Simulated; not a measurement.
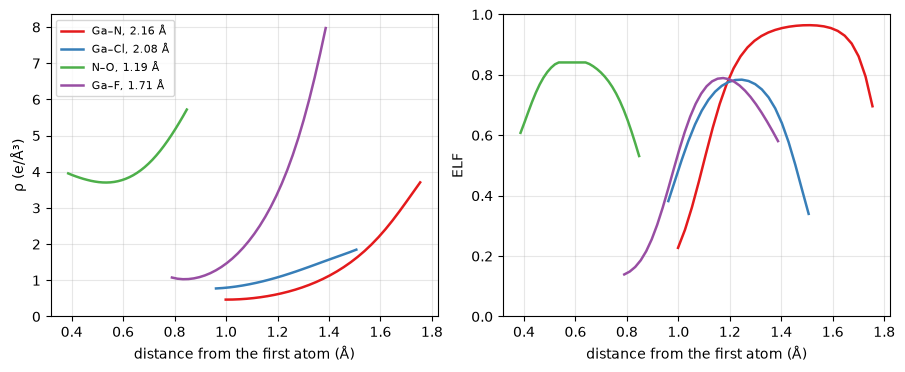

ClFGaHNO (charge +1). Electron density and ELF along straight lines between neighbouring atoms. The curves leave out the atomic cores.

Geometry: B3LYP/6-31G*.

Theory: isolated molecule in a Gaussian basis; Kohn-Sham density functional theory, functional PBE0.

```
atom   x (Å)    y (Å)   z (Å)
  Cl  4.1449  -2.0894  0.2961
   F  2.4386   1.1064  0.6053
  Ga  2.9605  -0.4925  0.8992
   N  1.8489  -0.9577  2.6910
   O  1.1154  -0.1563  3.1752
   H  1.8927  -1.8728  3.2081
```

### What can be read from the curves?

Ga–N (2.16 Å): the density is about 0.49 e/Å³ at the midpoint; the ELF peaks at about 0.95 in the valence shell of N, 0.6 Å from its nucleus, and is about 0.45 at the midpoint.
Ga–Cl (2.08 Å): ρ is about 0.83 e/Å³ halfway; the ELF peaks at about 0.80 in the valence shell of Cl, 0.8 Å from its nucleus, and is about 0.60 at the midpoint.
N–O (1.19 Å): the density is about 3.8 e/Å³ at the midpoint; the ELF peaks at about 0.85 between the atoms (localised, covalent bonding).
Ga–F (1.71 Å): ρ is about 1 e/Å³ halfway; the ELF peaks at about 0.80 in the valence shell of F, 0.5 Å from its nucleus, and is about 0.20 at the midpoint.

Time and hardware: the run behind this (6 atoms in its input) took 15 s of wall time on one thread of Intel Xeon at 2.7 GHz. The command was `dft run input.yaml --threads 1 --pin off --max-ram 2610MiB --events-out events.jsonl --progress --plain --runs-dir runs`. The host was shared with other jobs. The program was a development build.
